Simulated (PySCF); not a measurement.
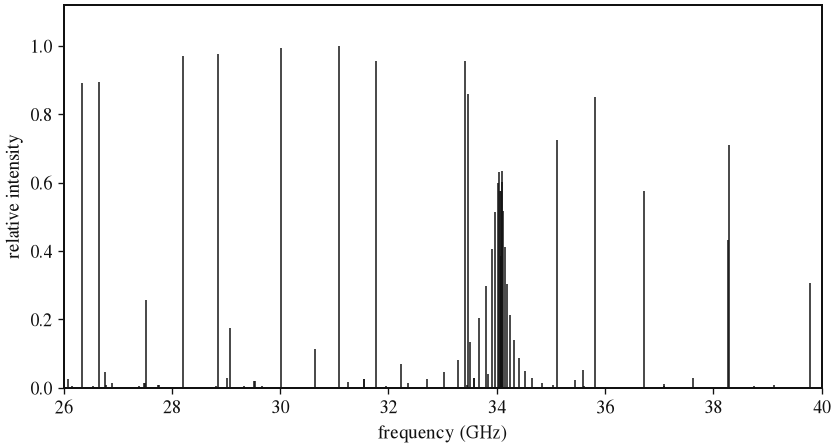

C₅H₁₁NO, SMILES CCCCC(N)=O. Simulated rotational absorption lines between 26 and 40 GHz at 2 K: rigid rotor with the equilibrium constants and dipole of one optimised conformer (PBE0-D3(BJ)/def2-SVP, PySCF), commonest isotopes; no centrifugal distortion, hyperfine structure, internal rotation or nuclear-spin weights; lines within 1 MHz of each other are summed.

**What are the rotational constants, and what kind of rotor is it?**

Rotational constants A, B, C = 7.824, 1.061, 0.9562 GHz; Ray's κ = −0.97, a near-prolate asymmetric top.

**Assign the strongest lines, as J(Ka,Kc).**

```csv
GHz,upper,lower,type,relative intensity
31.09,"5(2,3)","4(1,4)",b,1.00
30.01,"5(2,4)","4(1,3)",b,0.99
28.85,"4(2,2)","3(1,3)",b,0.98
28.20,"4(2,3)","3(1,2)",b,0.97
```

Known limits of this run: coarse grid, loose stop and no frequency check, small forces are noise and the end may be a saddle.

Cost: the PBE0-D3(BJ)/def2-SVP geometry optimisation behind this (18 atoms in its input) took 48 s of wall time on one thread (processor not recorded).
